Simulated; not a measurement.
# GeOs4: one candidate of a structure search, part 3 of 4

The task: take a trial cell of GeOs4 to zero force and stress.

DFT PBE, scalar-relativistic, plane waves, PAW. The steps go on from the part before.

### 5 Final relaxation

The end of the coarse run is made exact in the group found at a tolerance of 0.06 Å and reduced to its primitive cell.

The input, input.yaml:

```yaml
crystal:
  lattice:
    - [4.4504319528, 0.0, 0.0]
    - [-2.2252159764, 3.854187129, 0.0]
    - [0.0, 0.0, 5.055400036]
  atoms:
    - { symbol: Ge, position: [0.0, 0.0, 0.5] }
    - { symbol: Os, position: [0.6666666667, 0.3333333333, 0.5] }
    - { symbol: Os, position: [0.3333333333, 0.6666666667, 0.5] }
    - { symbol: Os, position: [0.6666666667, 0.3333333333, 0.0] }
    - { symbol: Os, position: [0.0, 0.0, 0.0] }
basis:
  ecutwfc: 420
kpoints:
  mp_grid: { grid: [12, 12, 8] }
hamiltonian:
  xc: pbe
scf:
  occupations: { method: gaussian, width: 0.1 }
output:
  forces: true
  stress: true
  eigenvalues: true
  write_density: true
  write_potential: true
  elf: true
  volumetric_format: npy
relax:
  adjacent_minimum: "off"
  f_tol: 0.01
  max_steps: 80
  cell: { stress_tol: 0.05 }
```

Run with:

```bash
dft run input.yaml --threads 1 --pin off --max-ram 2560MiB --backend cpu --events-out ev --progress --plain --runs-dir out
```

The log of the run:

```text
Warning: RAYON_NUM_THREADS=1 ignored (pool sized by the plan → 1); use --threads N
Engine: dft, aarch64-unknown-linux-gnu
Pseudopotentials: kind: paw
Pseudopotential: Ge, paw, valence charge 14, recommended cutoff 420 eV (normal), Ge.paw
Pseudopotential: Os, paw, valence charge 16, recommended cutoff 420 eV (normal), Os.paw
Functional definition: PBE
  parameter kappa = 0.804
  parameter beta = 0.06672455060314922
  exchange = pbe_x(kappa = kappa, mu = beta*pi^2/3)
  correlation = pbe_c(beta = beta)
Crystal: 5 atoms, lattice volume = 86.714 Å³
Basis set: ecut = 420 eV, 1703 PW (Γ), exchange–correlation on 60×60×72 points (8 copies of the dense FFT grid, shifted against one another)
Bands: 47, of which v1, the nominal top of the filled ones, is band 39 counted from 1 (38 counted from 0)
Symmetry: 12 space group operations
Space group: P-6m2 (ITA 187), of the structure as read, at distance tolerance 4.4e-5 Å
k-points: 95 of 1152 (time reversal used)
Non-local potential: Ge, projectors of the file, l = 0: 2, l = 1: 2, l = 2: 3, l = 3: 1
Non-local potential: Os, projectors of the file, l = 0: 3, l = 1: 2, l = 2: 2, l = 3: 1
PAW form: soft (Blöchl's): semilocal exchange-correlation on the pseudo side does not see the compensation charge
PAW one-centre angular grid: Ge, 590 points (default); XC on 64 Gauss nodes
PAW one-centre angular grid: Os, 590 points (default); XC on 64 Gauss nodes
Initial density: superposition of atomic densities (neutral atoms: chi_scale 0, normalization atom), corrected by the library's trained network
Initial wavefunctions: pseudopotential atomic-orbital guess
Functional: x = pbe(κ = 0.804, μ = 0.2195149727645171), c = pbe(β = 0.06672455060314922)
SCF iter   1: F=—  HF=-49826.547904 eV  |F-HF|=—  |Δ(HF+E_count)|=         —  Δρ=1.81e-2  dr2=7.38e-1  ethr=1.77e-3  ⟨swp⟩=5.6  Hψ=15053  notcnv=0
preconditioner: auto → Kerker (q_TF=auto, 2.681 Å⁻¹)  [metal: Δε(μ)=0.009 eV  Ē_g=10.031 eV  σ=0.100 eV  W_gap=0.05  n_scr=22 (ndim 8)  ℏωp=27.0 eV  f_vac=0.003  D(μ)=7.34/eV (n_scr^D=84)]
SCF iter   2: F=—  HF=-49826.509853 eV  |F-HF|=—  |Δ(HF+E_count)|=   3.81e-2  Δρ=8.52e-3  dr2=1.75e-1  ethr=9.47e-4  ⟨swp⟩=1.0  Hψ=5225  notcnv=0
SCF iter   3: F=—  HF=-49826.497754 eV  |F-HF|=—  |Δ(HF+E_count)|=   1.21e-2  Δρ=1.82e-3  dr2=4.39e-3  ethr=2.25e-4  ⟨swp⟩=1.1  Hψ=4363  notcnv=0
SCF iter   4: F=—  HF=-49826.497204 eV  |F-HF|=—  |Δ(HF+E_count)|=   5.50e-4  Δρ=2.93e-4  dr2=1.23e-4  ethr=5.63e-6  ⟨swp⟩=1.9  Hψ=5217  notcnv=0
SCF iter   5: F=—  HF=-49826.497206 eV  |F-HF|=—  |Δ(HF+E_count)|=   2.12e-6  Δρ=1.05e-4  dr2=1.51e-5  ethr=1.57e-7  ⟨swp⟩=2.1  Hψ=6102  notcnv=0
SCF iter   6: F=—  HF=-49826.497153 eV  |F-HF|=—  |Δ(HF+E_count)|=   5.33e-5  Δρ=5.90e-5  dr2=5.14e-6  ethr=1.94e-8  ⟨swp⟩=2.0  Hψ=5951  notcnv=0
SCF iter   7: F=—  HF=-49826.497151 eV  |F-HF|=—  |Δ(HF+E_count)|=   1.78e-6  Δρ=2.40e-5  dr2=1.06e-6  ethr=6.59e-9  ⟨swp⟩=2.0  Hψ=5748  notcnv=0
SCF iter   8: F=-49826.497151 eV  HF=-49826.497151 eV  |F-HF|=1.58e-8  |Δ(HF+E_count)|=   1.63e-8  Δρ=6.24e-6  dr2=5.51e-8  ethr=1.28e-10  ⟨swp⟩=9.8  Hψ=29289  notcnv=0
SCF 1 converged in 8 iterations: F = -49826.497151 eV  dr2 = 5.51e-8
relax step   1: F+E_penalty+E_count = -49826.49715111 eV  Δ(F+E_penalty+E_count) = +0.000e0 eV  max|allowed force component| = 1.380e-16 eV/Å  Δτ_max = 0.0000 Å  P = +0.127 GPa  Ω = 86.714 Å³  (8 SCF iters, dr2 threshold 1.00e-7 eV, accepted)
Crystal: 5 atoms, lattice volume = 86.843 Å³
Basis set: ecut = 420 eV, 1727 PW (Γ), exchange–correlation on 60×60×72 points (8 copies of the dense FFT grid, shifted against one another)
Initial density: handed on by an earlier stage of this run
Initial wavefunctions: those handed on with the density
iter 1 solved again at ethr=2.98e-7 eV; its pass at ethr=3.10e-3 eV (dr2=2.33e-4 eV) is discarded
SCF iter   1: F=—  HF=-49826.497584 eV  |F-HF|=—  |Δ(HF+E_count)|=         —  Δρ=4.05e-4  dr2=2.40e-4  ethr=2.98e-7  ⟨swp⟩=3.0  Hψ=18019  notcnv=0
preconditioner: auto → Kerker (q_TF=auto, 2.680 Å⁻¹)  [metal: Δε(μ)=0.004 eV  Ē_g=10.008 eV  σ=0.100 eV  W_gap=0.02  n_scr=22 (ndim 8)  ℏωp=27.0 eV  f_vac=0.003  D(μ)=7.66/eV (n_scr^D=84)]
SCF iter   2: F=—  HF=-49826.497497 eV  |F-HF|=—  |Δ(HF+E_count)|=   8.69e-5  Δρ=2.00e-4  dr2=6.59e-5  ethr=2.98e-7  ⟨swp⟩=1.0  Hψ=4465  notcnv=0
SCF iter   3: F=—  HF=-49826.497487 eV  |F-HF|=—  |Δ(HF+E_count)|=   9.85e-6  Δρ=3.78e-5  dr2=2.38e-6  ethr=8.45e-8  ⟨swp⟩=1.1  Hψ=4477  notcnv=0
iter 4 did not close the SCF: its close was put off for the readings that it lacked (scf_convergence_deferred on its scf_iter line)
SCF iter   4: F=-49826.497486 eV  HF=-49826.497487 eV  |F-HF|=2.62e-7  |Δ(HF+E_count)|=   4.30e-7  Δρ=1.24e-5  dr2=9.27e-8  ethr=3.05e-9  ⟨swp⟩=2.0  Hψ=6251  notcnv=0
iter 5 did not close the SCF: its close was put off for the readings that it lacked (scf_convergence_deferred on its scf_iter line)
SCF iter   5: F=-49826.497486 eV  HF=-49826.497486 eV  |F-HF|=9.04e-9  |Δ(HF+E_count)|=   1.14e-7  Δρ=5.11e-6  dr2=1.84e-8  ethr=1.19e-10  ⟨swp⟩=2.0  Hψ=6537  notcnv=0
SCF iter   6: F=-49826.497486 eV  HF=-49826.497486 eV  |F-HF|=7.06e-10  |Δ(HF+E_count)|=   2.23e-9  Δρ=1.53e-6  dr2=2.99e-9  ethr=2.36e-11  ⟨swp⟩=6.0  Hψ=24043  notcnv=0
SCF 2 converged in 6 iterations: F = -49826.497486 eV  dr2 = 2.99e-9
relax step   2: F+E_penalty+E_count = -49826.49748640 eV  Δ(F+E_penalty+E_count) = -3.353e-4 eV  max|allowed force component| = 9.379e-17 eV/Å  Δτ_max = 0.0000 Å  P = -0.109 GPa  Ω = 86.843 Å³  energy of the carried Pulay correction = -4.585e-5 eV  (6 SCF iters, dr2 threshold 5.00e-7 eV, accepted)
Crystal: 5 atoms, lattice volume = 86.778 Å³
iter 1 solved again at ethr=1.65e-7 eV; its pass at ethr=3.10e-3 eV (dr2=1.29e-4 eV) is discarded
SCF iter   1: F=—  HF=-49826.497609 eV  |F-HF|=—  |Δ(HF+E_count)|=         —  Δρ=2.82e-4  dr2=1.35e-4  ethr=1.65e-7  ⟨swp⟩=2.4  Hψ=17322  notcnv=0
preconditioner: auto → Kerker (q_TF=auto, 2.680 Å⁻¹)  [metal: Δε(μ)=0.004 eV  Ē_g=10.015 eV  σ=0.100 eV  W_gap=0.02  n_scr=22 (ndim 8)  ℏωp=27.0 eV  f_vac=0.003  D(μ)=7.65/eV (n_scr^D=84)]
SCF iter   2: F=—  HF=-49826.497605 eV  |F-HF|=—  |Δ(HF+E_count)|=   3.62e-6  Δρ=1.42e-4  dr2=4.23e-5  ethr=1.65e-7  ⟨swp⟩=1.0  Hψ=4465  notcnv=0
SCF iter   3: F=—  HF=-49826.497544 eV  |F-HF|=—  |Δ(HF+E_count)|=   6.10e-5  Δρ=2.94e-5  dr2=2.28e-6  ethr=5.42e-8  ⟨swp⟩=1.0  Hψ=4467  notcnv=0
iter 4 did not close the SCF: its close was put off for the readings that it lacked (scf_convergence_deferred on its scf_iter line)
SCF iter   4: F=-49826.497544 eV  HF=-49826.497544 eV  |F-HF|=7.47e-8  |Δ(HF+E_count)|=   3.82e-7  Δρ=8.16e-6  dr2=6.58e-8  ethr=2.93e-9  ⟨swp⟩=2.0  Hψ=6022  notcnv=0
iter 5 did not close the SCF: its close was put off for the readings that it lacked (scf_convergence_deferred on its scf_iter line)
SCF iter   5: F=-49826.497544 eV  HF=-49826.497544 eV  |F-HF|=2.24e-8  |Δ(HF+E_count)|=   2.83e-8  Δρ=3.87e-6  dr2=2.39e-8  ethr=8.44e-11  ⟨swp⟩=2.0  Hψ=6670  notcnv=0
SCF iter   6: F=-49826.497544 eV  HF=-49826.497544 eV  |F-HF|=2.62e-9  |Δ(HF+E_count)|=   7.58e-9  Δρ=1.79e-6  dr2=6.47e-9  ethr=3.06e-11  ⟨swp⟩=5.9  Hψ=23993  notcnv=0
SCF 3 converged in 6 iterations: F = -49826.497544 eV  dr2 = 6.47e-9
relax step   3: F+E_penalty+E_count = -49826.49754386 eV  Δ(F+E_penalty+E_count) = -5.746e-5 eV  max|allowed force component| = 9.726e-17 eV/Å  Δτ_max = 0.0000 Å  P = +0.120 GPa  Ω = 86.778 Å³  energy of the carried Pulay correction = -1.841e-5 eV  (6 SCF iters, dr2 threshold 8.94e-8 eV, accepted)
Crystal: 5 atoms, lattice volume = 86.818 Å³
iter 1 solved again at ethr=1.63e-8 eV; its pass at ethr=3.10e-3 eV (dr2=1.27e-5 eV) is discarded
SCF iter   1: F=—  HF=-49826.497618 eV  |F-HF|=—  |Δ(HF+E_count)|=         —  Δρ=8.57e-5  dr2=1.32e-5  ethr=1.63e-8  ⟨swp⟩=2.2  Hψ=17262  notcnv=0
preconditioner: auto → Kerker (q_TF=auto, 2.680 Å⁻¹)  [metal: Δε(μ)=0.003 eV  Ē_g=10.011 eV  σ=0.100 eV  W_gap=0.02  n_scr=22 (ndim 8)  ℏωp=27.0 eV  f_vac=0.003  D(μ)=7.66/eV (n_scr^D=84)]
SCF iter   2: F=—  HF=-49826.497550 eV  |F-HF|=—  |Δ(HF+E_count)|=   6.71e-5  Δρ=4.43e-5  dr2=4.44e-6  ethr=1.63e-8  ⟨swp⟩=1.0  Hψ=4465  notcnv=0
SCF iter   3: F=—  HF=-49826.497550 eV  |F-HF|=—  |Δ(HF+E_count)|=   5.57e-7  Δρ=9.61e-6  dr2=2.55e-7  ethr=5.69e-9  ⟨swp⟩=1.0  Hψ=4471  notcnv=0
iter 4 did not close the SCF: its close was put off for the readings that it lacked (scf_convergence_deferred on its scf_iter line)
SCF iter   4: F=-49826.497550 eV  HF=-49826.497550 eV  |F-HF|=3.00e-8  |Δ(HF+E_count)|=   3.79e-8  Δρ=3.87e-6  dr2=1.40e-8  ethr=3.27e-10  ⟨swp⟩=2.0  Hψ=6043  notcnv=0
iter 5 did not close the SCF: its close was put off for the readings that it lacked (scf_convergence_deferred on its scf_iter line)
SCF iter   5: F=-49826.497550 eV  HF=-49826.497550 eV  |F-HF|=1.77e-9  |Δ(HF+E_count)|=   1.32e-8  Δρ=1.76e-6  dr2=4.60e-9  ethr=1.80e-11  ⟨swp⟩=2.0  Hψ=6602  notcnv=0
SCF iter   6: F=-49826.497550 eV  HF=-49826.497550 eV  |F-HF|=2.76e-10  |Δ(HF+E_count)|=  4.87e-10  Δρ=6.99e-7  dr2=8.21e-10  ethr=5.90e-12  ⟨swp⟩=5.4  Hψ=23049  notcnv=0
SCF 4 converged in 6 iterations: F = -49826.497550 eV  dr2 = 8.21e-10
relax step   4: F+E_penalty+E_count = -49826.49754982 eV  Δ(F+E_penalty+E_count) = -5.958e-6 eV  max|allowed force component| = 1.246e-16 eV/Å  Δτ_max = 0.0000 Å  P = -0.001 GPa  Ω = 86.818 Å³  energy of the carried Pulay correction = -3.466e-5 eV  (6 SCF iters, dr2 threshold 6.16e-8 eV, accepted)
Initial wavefunctions: pseudopotential atomic-orbital guess (no wavefunctions were taken with the density)
iter 1 solved again at ethr=2.04e-7 eV; its pass at ethr=3.10e-3 eV (dr2=1.59e-4 eV) is discarded
SCF iter   1: F=—  HF=-49826.497588 eV  |F-HF|=—  |Δ(HF+E_count)|=         —  Δρ=1.13e-4  dr2=2.33e-7  ethr=2.04e-7  ⟨swp⟩=3.4  Hψ=25168  notcnv=0
SCF iter   2: F=—  HF=-49826.497574 eV  |F-HF|=—  |Δ(HF+E_count)|=   1.43e-5  Δρ=5.74e-5  dr2=6.05e-8  ethr=2.99e-10  ⟨swp⟩=2.7  Hψ=7878  notcnv=0
SCF iter   3: F=—  HF=-49826.497587 eV  |F-HF|=—  |Δ(HF+E_count)|=   1.31e-5  Δρ=9.65e-7  dr2=4.31e-10  ethr=7.76e-11  ⟨swp⟩=1.0  Hψ=4465  notcnv=0
SCF iter   4: F=—  HF=-49826.497587 eV  |F-HF|=—  |Δ(HF+E_count)|=   1.86e-9  Δρ=3.00e-7  dr2=1.40e-10  ethr=1.00e-12  ⟨swp⟩=2.0  Hψ=6221  notcnv=0
SCF iter   5: F=—  HF=-49826.497587 eV  |F-HF|=—  |Δ(HF+E_count)|=  2.91e-11  Δρ=1.54e-7  dr2=5.01e-11  ethr=1.00e-12  ⟨swp⟩=1.0  Hψ=4465  notcnv=0
iter 6 did not close the SCF: its close was put off for the readings that it lacked (scf_convergence_deferred on its scf_iter line)
SCF iter   6: F=-49826.497587 eV  HF=-49826.497587 eV  |F-HF|=0.00e0  |Δ(HF+E_count)|=    0.00e0  Δρ=8.04e-8  dr2=7.87e-12  ethr=1.00e-12  ⟨swp⟩=1.0  Hψ=4465  notcnv=0
iter 7 did not close the SCF: its close was put off for the readings that it lacked (scf_convergence_deferred on its scf_iter line)
SCF iter   7: F=-49826.497587 eV  HF=-49826.497587 eV  |F-HF|=1.46e-11  |Δ(HF+E_count)|=  7.28e-12  Δρ=3.29e-8  dr2=1.03e-12  ethr=1.00e-12  ⟨swp⟩=1.0  Hψ=4465  notcnv=0
iter 8 did not close the SCF: its close was put off for the readings that it lacked (scf_convergence_deferred on its scf_iter line)
SCF iter   8: F=-49826.497587 eV  HF=-49826.497587 eV  |F-HF|=0.00e0  |Δ(HF+E_count)|=  7.28e-12  Δρ=1.23e-8  dr2=1.24e-13  ethr=1.00e-12  ⟨swp⟩=1.0  Hψ=4465  notcnv=0
iter 9 did not close the SCF: its close was put off for the readings that it lacked (scf_convergence_deferred on its scf_iter line)
SCF iter   9: F=-49826.497587 eV  HF=-49826.497587 eV  |F-HF|=0.00e0  |Δ(HF+E_count)|=    0.00e0  Δρ=5.72e-9  dr2=2.94e-14  ethr=1.00e-12  ⟨swp⟩=1.0  Hψ=4465  notcnv=0
SCF iter  10: F=-49826.497587 eV  HF=-49826.497587 eV  |F-HF|=0.00e0  |Δ(HF+E_count)|=    0.00e0  Δρ=5.57e-10  dr2=5.21e-16  ethr=1.00e-12  ⟨swp⟩=2.9  Hψ=12691  notcnv=0
SCF 5 converged in 10 iterations: F = -49826.497587 eV  dr2 = 5.21e-16
relax step   5: F+E_penalty+E_count = -49826.49758688 eV  Δ(F+E_penalty+E_count) = -3.706e-5 eV  max|allowed force component| = 1.023e-16 eV/Å  Δτ_max = 0.0000 Å  P = -0.001 GPa  Ω = 86.818 Å³  stress off target by 2.41e-3 GPa  SCF on the basis re-selected at this cell (its energy is not comparable with the rows above)  (10 SCF iters)
basis re-selected at this cell: Δ(F+E_penalty+E_count) = -3.706e-5 eV, ΔP = -0.000 GPa vs the last step (what re-selecting the basis moved, of the pressure what is left beyond the Pulay correction that the steps carried, after the strain that the cell walked since its last selection, with what the two solves' SCF thresholds leave and, on support functions, any second-order correction that the steps lacked; it is no measure of the basis error at this ecutwfc). This SCF's stress stands 2.41e-3 GPa from its target on what of the cell is left free (relax.cell.stress_tol is 5.00e-2 GPa) and its largest allowed force component is 1.02e-16 eV/Å (relax.f_tol is 1.00e-2 eV/Å): within both
SCF converged after 10 iterations
Free energy (F): -49826.497587 eV
Harris-Foulkes:  -49826.497587 eV  (|F-HF|=0.00e0)
Internal energy: -49826.459282 eV  (E = F + TS)
E sigma→0 (E₀):  -49826.478434 eV
Entropy (-TS):   -0.038305 eV (-7.661 meV/atom)
Fermi energy:    18.425910 eV
--- Per-component energies (eV) ---
  E_band       = -724.962359
  E_kinetic    = 2362.685739
  E_local      = -6885.600963  (includes V_loc(G=0)·N_el)
  E_nonlocal   = 414.684990
  E_hartree    = 2866.455479
  E_xc         = -1138.072130
  E_vxc        = -1194.886766  (∫ρ·V_xc dr)
  E_paw        = -38069.455897  (= ΣΔE_a)
  E_vpaw       = -1154.756328  (= ΣTr[D̂ρ^β])
  E_aug_tail   = 0.000012  (compensation charges beyond the density's cutoff)
  E_ewald      = -9377.156511
  E_smearing   = -0.038305  (= −TS)
  E_closure    = 0.000000  (closes the sum)
  Σ components = -49826.497587   (vs F -49826.497587, Δ=0.00e0)
--- Forces (eV/Å), atoms counted from 1 ---
  atom   1  Ge    -0.00000000     0.00000000     0.00000000
  atom   2  Os     0.00000000     0.00000000     0.00000000
  atom   3  Os     0.00000000    -0.00000000    -0.00000000
  atom   4  Os     0.00000000     0.00000000     0.00000000
  atom   5  Os    -0.00000000    -0.00000000    -0.00000000
  max |Σ_I F_I| component: 4.34e-17 eV/Å
--- Stress (GPa, compression-positive) ---
       -0.000928       0.000000      -0.000000
        0.000000      -0.000928      -0.000000
       -0.000000      -0.000000      -0.002408
  P = ⅓ Tr σ = -0.0014 GPa (-0.014 kbar)
--- Band table (eV; the first three rows and the last of 95) ---
  k-point 0: bands = ["-67.9551", "-67.8286", "-67.5693", "-67.4374", "-27.8973", "-27.6493", "-27.6493", "-27.4293", "-27.4293", "-26.9476", "-26.9476", "-26.9062", "-26.8547", "-26.7715", "-26.7540", "-26.7540", "-6.3254", "-6.2855", "-6.2855", "-6.2618", "-6.2618", "6.5310", "12.0005", "13.0906", "13.0906", "13.2394", "13.7891", "13.7891", "15.5436", "15.5654", "15.5654", "15.9178", "15.9178", "16.1122", "16.3367", "16.3367", "16.7009", "16.7009", "18.4229", "18.6880", "18.6880", "19.3340", "19.3340", "21.1426", "23.8371", "23.8751", "23.8751"]
  k-point 1: bands = ["-67.9535", "-67.8303", "-67.5693", "-67.4374", "-27.8600", "-27.6480", "-27.6480", "-27.4304", "-27.4304", "-26.9477", "-26.9477", "-26.9307", "-26.8604", "-26.7831", "-26.7541", "-26.7541", "-6.3228", "-6.2855", "-6.2855", "-6.2616", "-6.2616", "6.6019", "12.0219", "13.0165", "13.0165", "13.3322", "13.9315", "13.9315", "15.0030", "15.4919", "15.4919", "15.9546", "15.9546", "16.3347", "16.3347", "16.4812", "16.8035", "16.8035", "18.5217", "18.6516", "18.6516", "19.0893", "19.0893", "21.0445", "22.9432", "24.0689", "24.0689"]
  k-point 2: bands = ["-67.9492", "-67.8346", "-67.5694", "-67.4375", "-27.7533", "-27.6446", "-27.6446", "-27.4332", "-27.4332", "-27.0283", "-26.9482", "-26.9482", "-26.8653", "-26.7984", "-26.7544", "-26.7544", "-6.3167", "-6.2855", "-6.2855", "-6.2610", "-6.2610", "6.7875", "11.9062", "12.8893", "12.8893", "13.7084", "14.2462", "14.2462", "14.4969", "15.3866", "15.3866", "15.9878", "15.9878", "16.3358", "16.3358", "16.7227", "17.0346", "17.0346", "18.4639", "18.4639", "18.5661", "18.6257", "18.6257", "20.1378", "23.1633", "24.4925", "24.4925"]
  k-point 94: bands = ["-67.9359", "-67.8354", "-67.5763", "-67.4436", "-27.7140", "-27.5016", "-27.4450", "-27.4251", "-27.3425", "-27.2452", "-27.1496", "-26.9531", "-26.8757", "-26.8711", "-26.8182", "-26.6863", "-6.3008", "-6.3007", "-6.3004", "-6.2601", "-6.2601", "8.5059", "12.1311", "12.3001", "12.5474", "13.8612", "14.1374", "14.6427", "14.6663", "15.0296", "15.0804", "15.2070", "15.4908", "16.0406", "16.1893", "16.3804", "16.9212", "17.2126", "18.1801", "18.3195", "18.8151", "19.0717", "19.6919", "19.7726", "20.0297", "20.3623", "20.9899"]
--- Relaxed structure (4 steps of the walk, 4 accepted, 1 SCFs on fresh bases) ---
  F+E_penalty+E_count = -49826.49758688 eV   max|allowed force component| = 1.023e-16 eV/Å   (the final SCF, on the basis selected at the relaxed cell)
  cell:  # Å, volume = 86.8181 Å³
    - [4.447311075098844, 4.518447837293462e-34, 0.0]
    - [-2.223655537549422, 3.8514843695674816, 0.0]
    - [0.0, 0.0, 5.068562990745057]
  atoms:
    - { symbol: Ge, position: [-2.3684757860264052e-17, -1.4802973661453342e-17, 0.5] }
    - { symbol: Os, position: [0.6666666666666666, 0.3333333333333333, 0.5] }
    - { symbol: Os, position: [0.3333333333333333, 0.6666666666666667, 0.5] }
    - { symbol: Os, position: [0.6666666666666666, 0.3333333333333333, 0.0] }
    - { symbol: Os, position: [-2.3684757860264052e-17, -1.4802973661453342e-17, 0.0] }
```

It took 3.1 min on 1 thread of Arm Neoverse V2, shared host; peak memory 0.54 GiB.

Step by step:

| step | E - E(step 1) (eV/cell) | largest force component (eV/Å) | pressure (GPa) | volume (Å³) |
| --- | --- | --- | --- | --- |
| 1 | 0.0000 | 0.0000 | 0.13 | 86.71 |
| 2 | -0.0003 | 0.0000 | -0.11 | 86.84 |
| 3 | -0.0004 | 0.0000 | 0.12 | 86.78 |
| 4 | -0.0004 | 0.0000 | 0.00 | 86.82 |
| 5 | -0.0004 | 0.0000 | 0.00 | 86.82 |

Step 1 is the start. Step 5 repeats the geometry before it on a plane-wave basis chosen anew for that cell, so its energy need not be comparable with the rows above.

|  | before | after | change |
| --- | --- | --- | --- |
| a (Å) | 4.450 | 4.447 | -0.1 % |
| b (Å) | 4.450 | 4.447 | -0.1 % |
| c (Å) | 5.055 | 5.069 | +0.3 % |
| volume (Å³/atom) | 17.34 | 17.36 | +0.1 % |
| shortest distance (Å) | 2.528 | 2.534 | +0.3 % |
| space group (0.01 Å) | P-6m2 | P-6m2 | same |

Forces and stress were held to the start's 12 operations: a distortion of lower symmetry was not tested.

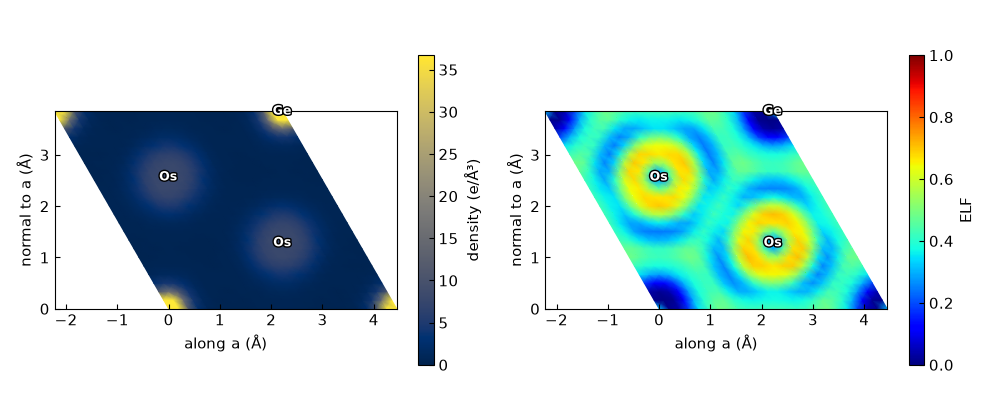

Density (left) and ELF (right) in a lattice plane of the grid's cell (edges 4.45 and 4.45 Å, at 0.500 of the third edge), which holds Ge and Os. Only atoms in the plane are labelled; the density scale stops at 36.72 e/Å³. Both are smooth fields of the valence electrons: close to the nuclei they are not physical.

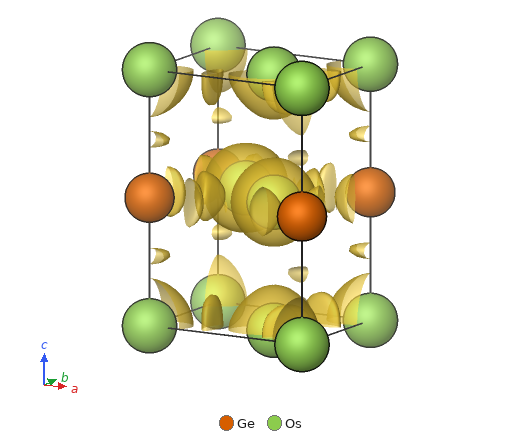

Surface of ELF = 0.43, drawn in one cell.

Maxima of ELF outside the ion cores: 0.49 beside Ge, off the lines to its neighbours, 1.2 Å from Ge; 0.49 on the Os–Os line, 1.2 Å from Os; 0.48 on the Ge–Os line, 1.2 Å from Ge.

(Continued in part 4 of 4.)
